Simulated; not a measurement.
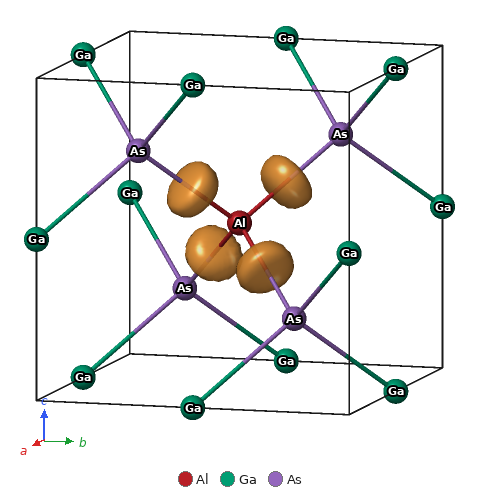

Figure 1: AlGa₃As₄. Isosurface of the electron localisation function at 0.85 (orange), seen slightly off an axis. Only the valence region is drawn (cores and ρ < 0.01 e/Å³ removed). Sticks mark near contacts.

Space group P-43m; a structure generated by program, which may or may not match a known phase; computed pressure about −2 GPa in this cell.

All numbers below come from an electronic-structure code, DFT r2SCAN, scalar-relativistic, plane waves, PAW.

Question: Identify the bonds, lone pairs and shells in this picture.

Answer: The ELF exceeds this value in four regions between bonded Al–As atoms (shared pairs), counted in one cell of 8 atoms. Any copies at cell faces, edges or corners count once.

Values along some short contacts:
Al–As (2.48 Å): the ELF peaks at about 0.95 between the atoms: localised, covalent bonding. Ga–As (2.49 Å): the ELF peaks at about 0.80 between the atoms (a covalent bond).

Timing: the r2SCAN single point behind this (8 atoms in its input) took 40 s on 4 threads of Intel Xeon 6975P-C (Granite Rapids), with a peak memory of 1.6 GiB. The host was shared, so the time is rough. The program was a development build.
